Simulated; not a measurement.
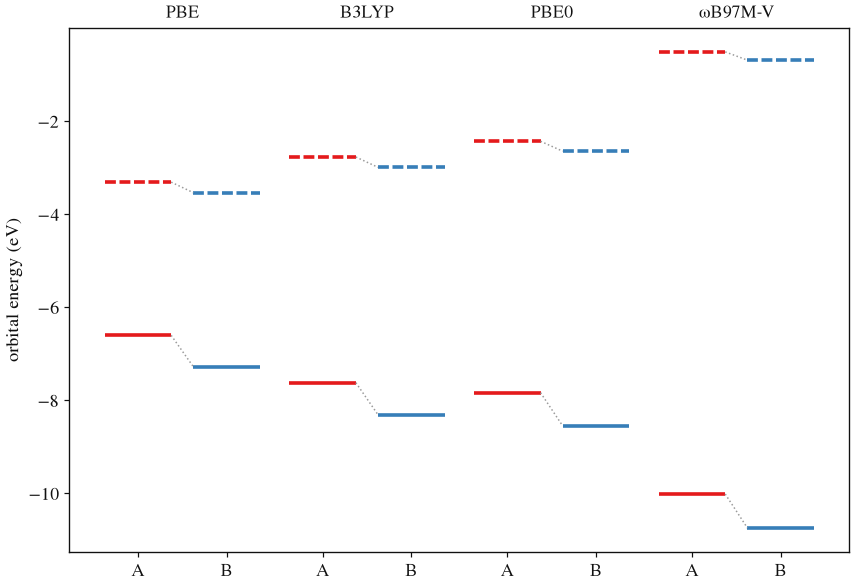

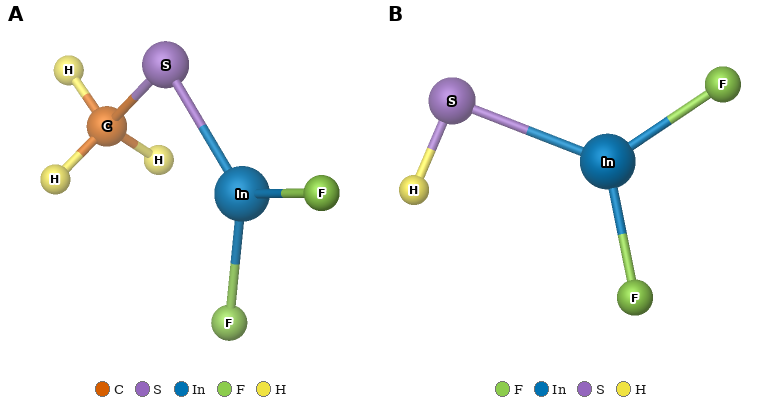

One change: A, CH₃F₂InS (SMILES C[S][In]([F])[F]), becomes B, InHSF₂ (SMILES [F][In]([F])[SH]). CH₃ on S is replaced by H. HOMO (solid) and LUMO (dashed) computed in def2-TZVPP at PBE0-D4/def2-TZVP geometries, both minima by their frequencies, gas phase.

What does the change do to HOMO and LUMO?

Answer. PBE: the HOMO falls by 0.68 eV, the LUMO falls by 0.23 eV, and the separation goes from 3.29 to 3.74 eV. B3LYP: the HOMO falls by 0.69 eV, the LUMO falls by 0.22 eV, and the separation goes from 4.85 to 5.32 eV. PBE0: the HOMO falls by 0.72 eV, the LUMO falls by 0.21 eV, and the separation goes from 5.41 to 5.91 eV. ωB97M-V: the HOMO falls by 0.73 eV, the LUMO falls by 0.18 eV, and the separation goes from 9.51 to 10.06 eV.

Do the functionals agree on the effect?

Answer. They agree on the direction for both levels; the HOMO shift lies between −0.73 and −0.68 eV and the LUMO shift between −0.23 and −0.18 eV, while the separations themselves differ by up to 6.3 eV between functionals.

Known limits of this run: core potentials past krypton; spin-orbit coupling is left out, and with In it can shift these values; one conformer of each flexible molecule.
